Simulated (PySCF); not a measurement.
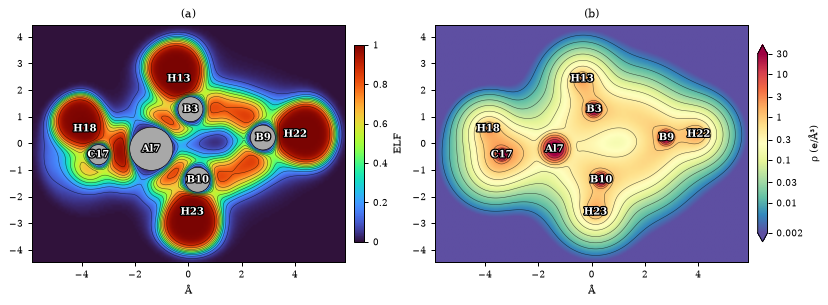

*CH12AlB9 (charge −2). (a) electron localisation function; (b) total electron density on the plane of atoms Al7, B10 and H23. Grey discs cover the atomic cores in the ELF map.*

Geometry: PBE0-D3(BJ)/def2-SVP.

These are results of PBE0/pcSseg-1 Al:pcSseg-2, SCF density, gas phase, non-relativistic (PySCF), not measurements.

```yaml
atoms:
  - { symbol: B, position_ang: [0.2188, -0.0905, -1.3123] }
  - { symbol: B, position_ang: [-0.2280, 0.2144, 1.2928] }
  - { symbol: B, position_ang: [1.3065, 0.1346, 0.2059] }
  - { symbol: B, position_ang: [1.1115, -1.4776, -0.5811] }
  - { symbol: B, position_ang: [-0.7070, -1.5793, -0.8795] }
  - { symbol: B, position_ang: [0.8024, -1.2661, 1.2272] }
  - { symbol: Al, position_ang: [-0.0596, 1.6612, -0.2073] }
  - { symbol: B, position_ang: [-1.0163, -1.3673, 0.9266] }
  - { symbol: B, position_ang: [0.0864, -2.5150, 0.3086] }
  - { symbol: B, position_ang: [-1.3148, -0.0109, -0.2261] }
  - { symbol: H, position_ang: [0.4050, 0.0983, -2.5096] }
  - { symbol: H, position_ang: [-0.4398, 0.6765, 2.4087] }
  - { symbol: H, position_ang: [2.4593, 0.5245, 0.3570] }
  - { symbol: H, position_ang: [2.0657, -1.9349, -1.1946] }
  - { symbol: H, position_ang: [-1.3578, -2.1234, -1.7600] }
  - { symbol: H, position_ang: [1.4843, -1.5308, 2.2067] }
  - { symbol: C, position_ang: [-0.1501, 3.6423, -0.4459] }
  - { symbol: H, position_ang: [0.8438, 4.1103, -0.3388] }
  - { symbol: H, position_ang: [-0.8163, 4.1046, 0.3029] }
  - { symbol: H, position_ang: [-0.5365, 3.9108, -1.4444] }
  - { symbol: H, position_ang: [-1.9418, -1.7210, 1.6430] }
  - { symbol: H, position_ang: [0.1318, -3.7228, 0.4554] }
  - { symbol: H, position_ang: [-2.4901, 0.2520, -0.4570] }
```

### What does the map show?

- The section cuts through B, Al, H and C sites.
- C–Al (2.00 Å): ρ at the midpoint is about 0.67 e/Å³; the ELF peaks at about 0.95 between the atoms (a shared but strongly polarised pair).
- Al–B (2.09 Å): the density is about 0.49 e/Å³ at the midpoint; the ELF peaks at about 0.80 in the valence shell of B, 0.8 Å from its nucleus, and is about 0.70 at the midpoint.
- C–H (1.10 Å): ρ at the midpoint is about 1.8 e/Å³; the ELF climbs to about 1 towards the hydrogen, as it does in any bond to H (a covalent bond by its length).
- B–H (1.22 Å): ρ at the midpoint is about 1.1 e/Å³; the ELF climbs to about 1 towards the hydrogen; a covalent bond by its length.

The PBE0/pcSseg-1 Al:pcSseg-2 NMR shielding run behind this (23 atoms in its input) took 1.7 min on one thread of Arm Neoverse V1, with a peak memory of 1.4 GiB. The host was shared with other jobs, which can slow a run.
